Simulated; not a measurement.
GdIn: single-point calculation

The run: single-point calculation of GdIn (2 atoms in the cell). Method and program: DFT, PBE, dispersion d3bjatm, plane waves, PAW, Ueff = 5 eV on Gd f, spin-polarised.

The structure was built on a prototype by a generator; it need not be a known phase. Figures and captions count atoms from 1; the log counts them from 0 in places.

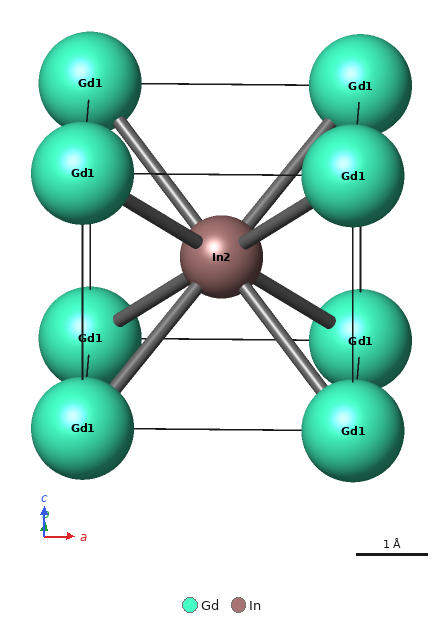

Figure 1. The input geometry (ball-and-stick view of the cell of the calculation, seen at an oblique angle; atoms are numbered from 1 in the order of the input). Near neighbours in the crystal (not all of them lie inside the picture): Gd has 8 In at 3.32 Å; In has 8 Gd at 3.32 Å.

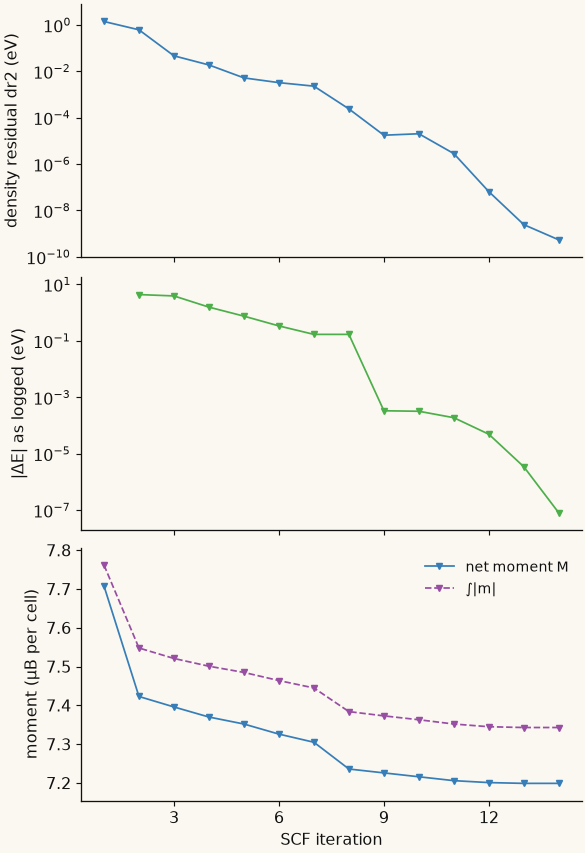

Figure 2. Convergence of the self-consistent field: density residual dr2, size of the energy change and magnetic moment against the SCF iteration. The residual falls almost steadily, with no more than small rises. The net moment goes from 7.7 to 7.2 μB per cell.

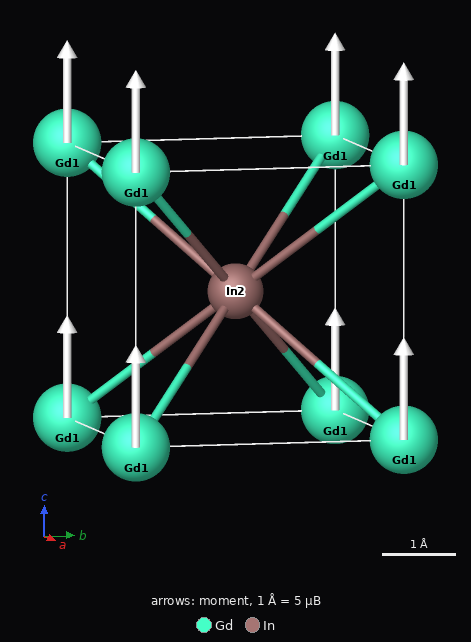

Figure 3. Magnetic moments of the sites as white arrows (ball-and-stick view of the cell of the calculation, seen slightly off an axis; atoms are numbered from 1 in the order of the input); small moments hardly show. The run is collinear, so the axis drawn is arbitrary. Site moments: Gd1 (7.16 μB); In2 (−0.05 μB). They are counted near the atoms and needn't add up to the moment of the cell.

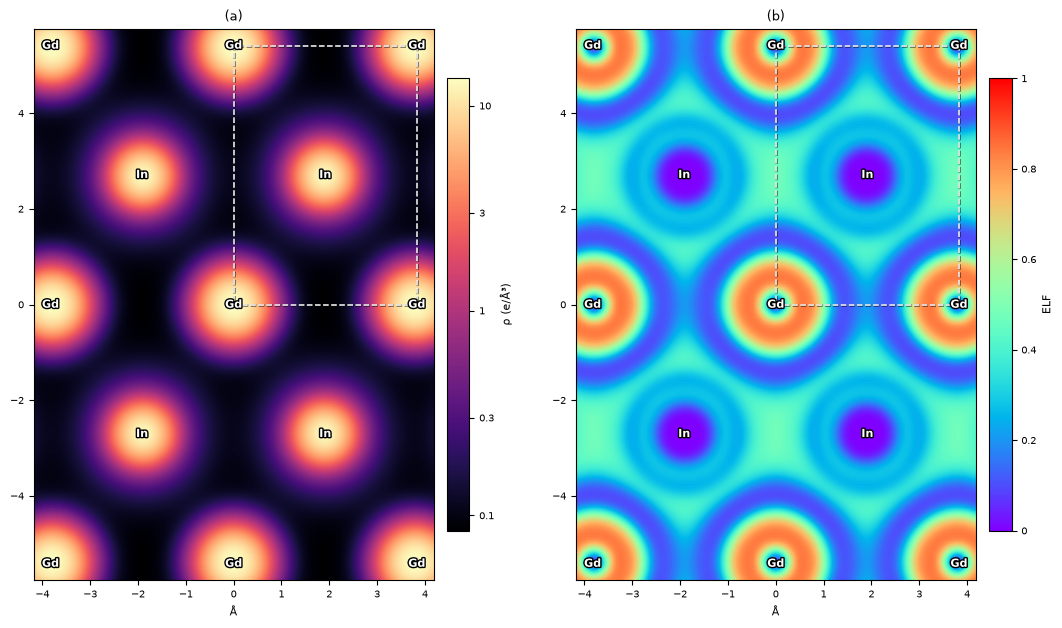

Figure 4. (a) valence pseudo-density; (b) electron localisation function on the (110) plane of the conventional cell. Atoms in the plane: Gd and In. Gd–In (3.32 Å): ρ is about 0.13 e/Å³ halfway; the ELF is about 0.20 at the midpoint and 0.10 at its lowest between the atoms. Away from the nuclei the density in this plane falls to 0.08 e/Å³ at its lowest. The strong features right at Gd lie inside the PAW spheres (semicore, d or f shells) and say nothing about bonding. The fields are those of the smooth PAW valence density.

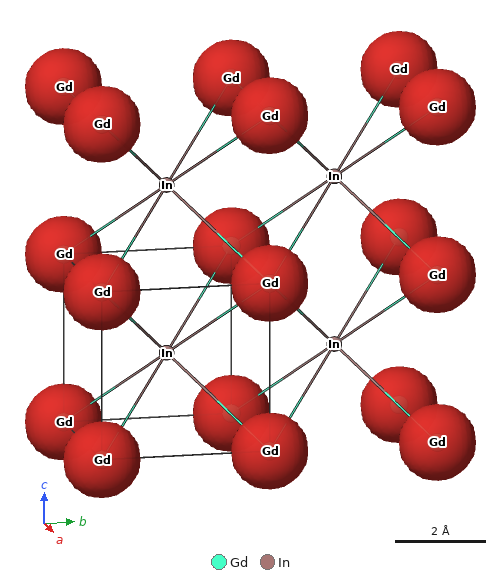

Figure 5. Isosurfaces of the spin density at +0.3 (red) and −0.3 e/Å³ (blue), seen slightly off an axis. Sticks mark near contacts. The outline is the cell set on symmetry axes. The cell of the calculation (2 atoms) carries 7.2 μB net. Only one sign reaches the isovalue.

These pictures come from the run below.

### Input
```yaml
crystal:
  lattice:
    - [3.829998023, 0.0, 0.0]
    - [0.0, 3.829998023, 0.0]
    - [0.0, 0.0, 3.829998023]
  atoms:
    - { symbol: Gd, position: [0.0, 0.0, 0.0], spin: 7.0 }
    - { symbol: In, position: [0.5, 0.5, 0.5] }
basis:
  ecutwfc: 420
  ecutrho_ratio: 4
kpoints:
  mp_grid: { grid: [8, 8, 8] }
hamiltonian:
  xc: pbe
  hubbard: { sites: [{ species: Gd, l: f, u_eff: 5.0 }] }
  dispersion: d3bjatm
scf:
  occupations: { method: tetrahedron_uncorrected }
output:
  forces: true
  stress: true
  write_density: true
  write_potential: true
  elf: true
  volumetric_format: npy
magnetization:
  spin_polarized: true
```

Command:
```bash
dft run input.yaml --threads 4 --pin off --max-ram 9216MiB --backend cpu --events-out ev --progress --plain --runs-dir out
```

### Output
```
Gd: projections on atomic orbitals take those of the free atom [Kr 4d10] 4f7 5s2 5p6 5d1 6s2, of charge +0.00 (hamiltonian.pseudopotentials.projection_atoms); the dataset's partial waves leave at most 2.5e-4 of an orbital's norm unspanned inside its sphere
In: projections on atomic orbitals take those of the free atom [Kr] 4d10 5s2 5p1, of charge +0.00 (hamiltonian.pseudopotentials.projection_atoms); the dataset's partial waves leave at most 3.8e-6 of an orbital's norm unspanned inside its sphere
Engine: dft, x86_64-unknown-linux-gnu
Pseudopotentials: kind: paw
Pseudopotential: Gd, paw, valence charge 18, recommended cutoff 420 eV (normal), Gd.paw
Pseudopotential: In, paw, valence charge 13, recommended cutoff 420 eV (normal), In.paw
Functional definition: PBE
  parameter kappa = 0.804
  parameter beta = 0.06672455060314922
  exchange = pbe_x(kappa = kappa, mu = beta*pi^2/3)
  correlation = pbe_c(beta = beta)
Crystal: 2 atoms, lattice volume = 56.182 Å³
Basis set: ecut = 420 eV, 1045 PW (Γ), exchange–correlation on 54×54×54 points (8 copies of the dense FFT grid, shifted against one another)
Bands: 23, of which v1, the nominal top of the filled ones, is band 16 counted from 1 (15 counted from 0)
Symmetry: 48 space group operations
Space group: Pm-3m (ITA 221), of the structure as read, at distance tolerance 3.8e-5 Å
Magnetic group: BNS 221.92 (UNI 1594), of the structure as read, at distance tolerance 3.8e-5 Å
k-points: 35 of 512
Non-local potential: Gd, projectors of the file, l = 0: 3, l = 1: 2, l = 2: 2, l = 3: 3
Non-local potential: In, projectors of the file, l = 0: 2, l = 1: 2, l = 2: 2, l = 3: 2
PAW form: soft (Blöchl's): semilocal exchange-correlation on the pseudo side does not see the compensation charge
PAW one-centre angular grid: Gd, 590 points (default); XC on 64 Gauss nodes
PAW one-centre angular grid: In, 590 points (default); XC on 64 Gauss nodes
Initial density: superposition of atomic densities (chi_scale 0.1, normalization cell)
Starting moments: Σ|m| = 7 μB on 1 of 2 sites
Initial wavefunctions: pseudopotential atomic-orbital guess
Functional: x = pbe(κ = 0.804, μ = 0.2195149727645171), c = pbe(β = 0.06672455060314922)
SCF iter   1: F=—  HF=-14929.097938 eV  |F-HF|=—  |Δ(HF+E_count)|=         —  Δρ=2.31e-1 (↑1.83e-1 ↓2.31e-1)  dr2=1.40e0  dr2_m=2.19e1  M=7.708 μB ∫|m|=7.762 μB  β_m=1.00  ethr=3.10e-3  ⟨swp⟩=5.8  Hψ=6300  notcnv=0
preconditioner: auto → Kerker (q_TF=auto, 2.471 Å⁻¹)  [metal: no gap  n_scr=18 (ndim 8)  ℏωp=26.7 eV  f_vac=0.000]
spin=Collinear: Kerker preconditioning applied to the charge; magnetization (m = ρ↑ − ρ↓) channel mixes plain (no charge-response kernel on spin).
SCF iter   2: F=—  HF=-14924.744805 eV  |F-HF|=—  |Δ(HF+E_count)|=    4.35e0  Δρ=3.23e-2 (↑9.57e-3 ↓3.23e-2)  dr2=6.13e-1  dr2_m=1.47e-1  M=7.423 μB ∫|m|=7.548 μB  β_m=0.30  ethr=3.10e-3  ⟨swp⟩=2.4  Hψ=3932  notcnv=0  defer=60
SCF iter   3: F=—  HF=-14928.637163 eV  |F-HF|=—  |Δ(HF+E_count)|=    3.89e0  Δρ=1.57e-2 (↑1.57e-2 ↓1.50e-2)  dr2=4.63e-2  dr2_m=1.11e-1  M=7.396 μB ∫|m|=7.521 μB  β_m=0.30  ethr=1.98e-3  ⟨swp⟩=2.7  Hψ=3245  notcnv=0  defer=60
SCF iter   4: F=—  HF=-14930.201970 eV  |F-HF|=—  |Δ(HF+E_count)|=    1.56e0  Δρ=9.84e-3 (↑9.63e-3 ↓9.84e-3)  dr2=1.87e-2  dr2_m=4.62e-2  M=7.370 μB ∫|m|=7.501 μB  β_m=0.30  ethr=1.49e-4  ⟨swp⟩=3.3  Hψ=4018  notcnv=0  defer=60
SCF iter   5: F=—  HF=-14930.950442 eV  |F-HF|=—  |Δ(HF+E_count)|=   7.48e-1  Δρ=9.50e-3 (↑9.50e-3 ↓5.39e-3)  dr2=5.18e-3  dr2_m=2.80e-2  M=7.352 μB ∫|m|=7.485 μB  β_m=0.30  ethr=6.03e-5  ⟨swp⟩=3.0  Hψ=3473  notcnv=0  defer=60
SCF iter   6: F=—  HF=-14931.287224 eV  |F-HF|=—  |Δ(HF+E_count)|=   3.37e-1  Δρ=6.78e-3 (↑6.78e-3 ↓3.74e-3)  dr2=3.23e-3  dr2_m=1.40e-2  M=7.326 μB ∫|m|=7.464 μB  β_m=0.30  ethr=1.67e-5  ⟨swp⟩=2.4  Hψ=3468  notcnv=0  defer=60
Mixer restart at iter 6: flushing history
spin-set hold released at iteration 6 (site moments contracting): the magnetisation degrees of freedom join the quasi-Newton model from the next iteration; the mixer history was flushed
SCF iter   7: F=—  HF=-14931.456070 eV  |F-HF|=—  |Δ(HF+E_count)|=   1.69e-1  Δρ=4.83e-3 (↑4.83e-3 ↓2.36e-3)  dr2=2.28e-3  dr2_m=6.48e-3  M=7.305 μB ∫|m|=7.445 μB  β_m=0.65  ethr=1.04e-5  ⟨swp⟩=2.6  Hψ=3368  notcnv=0  defer=60
SCF iter   8: F=—  HF=-14931.625378 eV  |F-HF|=—  |Δ(HF+E_count)|=   1.69e-1  Δρ=1.04e-3 (↑1.04e-3 ↓5.64e-4)  dr2=2.38e-4  dr2_m=3.07e-4  M=7.236 μB ∫|m|=7.384 μB  β_m=0.64  ethr=7.35e-6  ⟨swp⟩=4.1  Hψ=3994  notcnv=0  defer=60
SCF iter   9: F=—  HF=-14931.625711 eV  |F-HF|=—  |Δ(HF+E_count)|=   3.33e-4  Δρ=4.10e-4 (↑4.10e-4 ↓3.87e-4)  dr2=1.75e-5  dr2_m=7.83e-5  M=7.226 μB ∫|m|=7.373 μB  β_m=0.72  ethr=7.66e-7  ⟨swp⟩=3.3  Hψ=3611  notcnv=0  defer=57
SCF iter  10: F=—  HF=-14931.626031 eV  |F-HF|=—  |Δ(HF+E_count)|=   3.20e-4  Δρ=2.84e-4 (↑2.84e-4 ↓2.35e-4)  dr2=2.02e-5  dr2_m=3.20e-5  M=7.216 μB ∫|m|=7.363 μB  β_m=0.86  ethr=5.65e-8  ⟨swp⟩=3.5  Hψ=3782  notcnv=0  defer=56
SCF iter  11: F=—  HF=-14931.626219 eV  |F-HF|=—  |Δ(HF+E_count)|=   1.89e-4  Δρ=1.25e-4 (↑1.25e-4 ↓1.10e-4)  dr2=2.81e-6  dr2_m=6.81e-6  M=7.206 μB ∫|m|=7.352 μB  β_m=0.93  ethr=5.65e-8  ⟨swp⟩=3.2  Hψ=3621  notcnv=0  defer=56
SCF iter  12: F=—  HF=-14931.626269 eV  |F-HF|=—  |Δ(HF+E_count)|=   4.91e-5  Δρ=2.97e-5 (↑2.97e-5 ↓2.92e-5)  dr2=6.43e-8  dr2_m=4.31e-7  M=7.201 μB ∫|m|=7.345 μB  β_m=0.96  ethr=3.23e-10  ⟨swp⟩=9.9  Hψ=12975  notcnv=0
iter 13 met the thresholds in force, and the SCF goes on: an eigenvalue changes by 13.56 meV, over its tolerance of 10.00 meV (output.eigenvalues, Limitations)
SCF iter  13: F=-14931.626272 eV  HF=-14931.626272 eV  |F-HF|=3.85e-8  |Δ(HF+E_count)|=   3.45e-6  Δρ=4.62e-6 (↑3.87e-6 ↓4.62e-6)  dr2=2.43e-9  dr2_m=8.72e-9  M=7.199 μB ∫|m|=7.343 μB  β_m=0.98  ethr=2.07e-10  ⟨swp⟩=9.5  Hψ=10552  notcnv=0
SCF iter  14: F=-14931.626272 eV  HF=-14931.626272 eV  |F-HF|=1.87e-10  |Δ(HF+E_count)|=   8.01e-8  Δρ=5.46e-7 (↑4.32e-7 ↓5.46e-7)  dr2=5.37e-10  dr2_m=7.51e-11  M=7.199 μB ∫|m|=7.343 μB  ethr=7.82e-12  ⟨swp⟩=5.6  Hψ=11081  notcnv=0
SCF 1 converged in 14 iterations: F = -14931.626272 eV  dr2 = 5.37e-10
  greatest PAW one-centre occupation: 0.999 electrons in one spin orbital (limit 2), on the Gd atom at site 0 (counted from 0), in its partial waves of l = 0
SCF converged after 14 iterations
an eigenvalue changed by more than its tolerance at an iteration that met the thresholds in force, so the SCF went on 1 time: the last check found none over its tolerance
Magnetization: 7.1991 μB (19.0995 up, 11.9005 down)
Absolute magnetization: 7.3435 μB (∫|ρ↑−ρ↓|, with the PAW one-centre terms)
Spin contamination: 0.0395 ħ² per cell (⟨S²⟩ above its minimum at these occupations)
Per-site moments (μB) at R_I (Å): [(7.15601450666531, 1.368211178549398), (-0.05428858315817582, 1.368211178549398)]
Free energy (F): -14931.626272 eV
Harris-Foulkes:  -14931.626272 eV  (|F-HF|=1.87e-10)
Internal energy: -14931.626243 eV  (E = F + TS)
E sigma→0 (E₀):  -14931.626272 eV
Entropy (-TS):   -0.000029 eV (-0.015 meV/atom)
Fermi energy:    12.275568 eV
--- Per-component energies (eV) ---
  E_band       = -58.619103
  E_kinetic    = 646.756739
  E_local      = -3102.677268  (includes V_loc(G=0)·N_el)
  E_nonlocal   = 650.554750
  E_hartree    = 1259.965269
  E_xc         = -450.004854
  E_vxc        = -354.009223  (∫ρ·V_xc dr)
  E_hubbard    = 0.055053  (on-site DFT+U / exact-exchange correction)
  E_vhub       = -17.428017  (the Hubbard potential's part of the band-sum identity)
  E_paw        = -10600.475996  (= ΣΔE_a)
  E_vpaw       = -401.746465  (= ΣTr[D̂ρ^β])
  E_aug_tail   = 0.000026  (compensation charges beyond the density's cutoff)
  E_ewald      = -3335.030468
  E_disp       = -0.769492  (pairwise vdW)
  E_smearing   = -0.000029  (= −TS)
  E_closure    = 0.000000  (closes the sum)
  Σ components = -14931.626272   (vs F -14931.626272, Δ=0.00e0)
--- Forces (eV/Å), atoms counted from 1 ---
  atom   1  Gd     0.00000000    -0.00000000    -0.00000000
  atom   2  In     0.00000000     0.00000000     0.00000000
  max |Σ_I F_I| component: 8.41e-30 eV/Å
--- Stress (GPa, compression-positive) ---
       -3.187314       0.000000       0.000000
        0.000000      -3.187314       0.000000
        0.000000       0.000000      -3.187314
  P = ⅓ Tr σ = -3.1873 GPa (-31.873 kbar)
--- Band table (eV; the first three rows and the last of 70) ---
  k-point 0 ↑: bands = ["-33.6303", "-10.8863", "-10.8863", "-10.8863", "-2.1460", "-2.1460", "-2.0784", "-2.0784", "-2.0784", "4.1515", "4.1515", "4.1515", "4.1674", "4.1674", "4.1674", "4.1773", "4.3698", "11.4943", "11.4943", "15.2609", "15.2609", "15.2609", "15.3657"]
  k-point 1 ↑: bands = ["-33.6289", "-10.9194", "-10.8840", "-10.8840", "-2.1445", "-2.1294", "-2.0810", "-2.0810", "-2.0778", "4.1499", "4.1542", "4.1542", "4.1570", "4.1706", "4.1706", "4.1773", "4.5725", "11.3504", "11.5483", "14.2189", "14.2189", "14.6189", "15.3749"]
  k-point 2 ↑: bands = ["-33.6256", "-10.9981", "-10.8784", "-10.8784", "-2.1409", "-2.0893", "-2.0870", "-2.0870", "-2.0764", "4.1375", "4.1460", "4.1590", "4.1590", "4.1772", "4.1800", "4.1800", "5.1507", "10.4646", "11.6873", "13.3516", "13.3516", "14.5844", "15.3973"]
  k-point 34 ↓: bands = ["-30.4595", "-8.7775", "-8.7775", "-8.7775", "-2.1167", "-2.1167", "-2.1167", "-1.9845", "-1.9845", "9.4310", "9.8904", "9.8904", "9.8904", "14.4149", "14.4149", "14.4149", "14.4921", "14.4921", "14.4921", "14.6208", "16.7261", "16.7261", "16.7261"]
Occupation matrices written to [file]
```

### File rho_z.tsv
```
# z_ang	rho[e/angstrom^3]	rho_spin[e/angstrom^3]
# format = dft-planar-average/11
# lattice	3.829998023	0.000000000	0.000000000
# lattice	0.000000000	3.829998023	0.000000000
# lattice	0.000000000	0.000000000	3.829998023
# sites	2
# site	64	0.000000000	0.000000000	0.000000000
# site	49	1.914999011	1.914999011	1.914999011
0.000000	1.085997e0	6.383919e-1
0.141852	1.029406e0	5.738616e-1
0.283704	8.752116e-1	4.149678e-1
0.425555	6.690696e-1	2.391283e-1
0.567407	4.711399e-1	1.101211e-1
0.709259	3.250166e-1	4.308328e-2
0.851111	2.416537e-1	1.700409e-2
0.992962	2.122631e-1	7.739914e-3
1.134814	2.301996e-1	3.666926e-3
1.276666	2.982604e-1	1.585916e-3
1.418518	4.179629e-1	5.123591e-4
1.560370	5.748136e-1	-7.418057e-5
1.702221	7.306373e-1	-3.917361e-4
1.844073	8.303995e-1	-5.255909e-4
1.985925	8.303995e-1	-5.255909e-4
2.127777	7.306373e-1	-3.917361e-4
2.269628	5.748136e-1	-7.418057e-5
2.411480	4.179629e-1	5.123591e-4
2.553332	2.982604e-1	1.585916e-3
2.695184	2.301996e-1	3.666926e-3
2.837036	2.122631e-1	7.739914e-3
2.978887	2.416537e-1	1.700409e-2
3.120739	3.250166e-1	4.308328e-2
3.262591	4.711399e-1	1.101211e-1
3.404443	6.690696e-1	2.391283e-1
3.546294	8.752116e-1	4.149678e-1
3.688146	1.029406e0	5.738616e-1
```

### File v_z.tsv
```
# z_ang	v_es[eV]	v_tot_up[eV]	v_tot_dn[eV]
# format = dft-planar-average/11
# xc	pbe
# density_cutoff_ev	1680
# datasets	Gd=:simpson_from_first_knot:soft	In=:simpson_from_first_knot:soft
# lattice	3.829998023	0.000000000	0.000000000
# lattice	0.000000000	3.829998023	0.000000000
# lattice	0.000000000	0.000000000	3.829998023
# sites	2
# site	64	0.000000000	0.000000000	0.000000000
# site	49	1.914999011	1.914999011	1.914999011
0.000000	2.605239e0	-8.988140e0	-8.481562e0
0.141852	2.835763e0	-8.669646e0	-8.180338e0
0.283704	3.493500e0	-7.747194e0	-7.305447e0
0.425555	4.492663e0	-6.329801e0	-5.953646e0
0.567407	5.742012e0	-4.565179e0	-4.261024e0
0.709259	7.106280e0	-2.683953e0	-2.453269e0
0.851111	8.333841e0	-1.053511e0	-8.979038e-1
0.992962	8.973197e0	-2.208173e-1	-1.332931e-1
1.134814	8.766447e0	-5.325880e-1	-4.918007e-1
1.276666	8.006022e0	-1.695239e0	-1.676546e0
1.418518	7.109736e0	-3.156387e0	-3.134235e0
1.560370	6.326633e0	-4.475812e0	-4.447992e0
1.702221	5.786315e0	-5.383634e0	-5.370052e0
1.844073	5.523430e0	-5.828531e0	-5.827999e0
1.985925	5.523430e0	-5.828531e0	-5.827999e0
2.127777	5.786315e0	-5.383634e0	-5.370052e0
2.269628	6.326633e0	-4.475812e0	-4.447992e0
2.411480	7.109736e0	-3.156387e0	-3.134235e0
2.553332	8.006022e0	-1.695239e0	-1.676546e0
2.695184	8.766447e0	-5.325880e-1	-4.918007e-1
2.837036	8.973197e0	-2.208173e-1	-1.332931e-1
2.978887	8.333841e0	-1.053511e0	-8.979038e-1
3.120739	7.106280e0	-2.683953e0	-2.453269e0
3.262591	5.742012e0	-4.565179e0	-4.261024e0
3.404443	4.492663e0	-6.329801e0	-5.953646e0
3.546294	3.493500e0	-7.747194e0	-7.305447e0
3.688146	2.835763e0	-8.669646e0	-8.180338e0
```

### Results in brief

- outcome: converged
- space group (tolerance 0.01 Å): Pm-3m (221)
- electrons treated: 31
- free energy: −14931.6263 eV
- Fermi energy: 12.276 eV
- net moment of the cell: 7.20 μB
- integrated absolute moment: 7.34 μB
- pressure: −3.19 GPa
- largest force (length of the vector): under 0.001 eV/Å
- hardware: 4 threads of Intel Xeon (Sapphire Rapids), 16 GiB of memory available, shared host
- wall time: 2.7 s (CPU time 9.3 s)
- peak memory: 0.53 GiB

Settings chosen away from the usual ones: scf.occupations.width = null, scf.occupations.method = "tetrahedron_uncorrected", hamiltonian.dispersion = "d3bjatm". DFT+U on an f shell has many self-consistent states, and spin–orbit coupling is left out here.
